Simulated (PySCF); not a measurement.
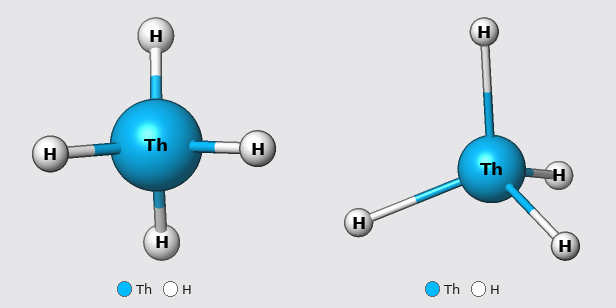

Both panels show the same species.

Charge 0, singlet. The geometry was computed by an optimisation with PBE0/RSC97/def2-TZVP with core potentials.

Which formula does it have?

ThH4, 5 atoms: 1 thorium and 4 hydrogen.

How many bonds of each kind are drawn?

4 Th–H. Sticks follow a distance rule.

Which point group does it belong to?

Td.

How many atoms are distinct by symmetry?

2: 1 Th, 4 H.

The search tried a few shapes and spins; others may lie lower.

The run behind this (5 atoms in its input) took 16 s of wall time on 4 threads (processor not recorded).
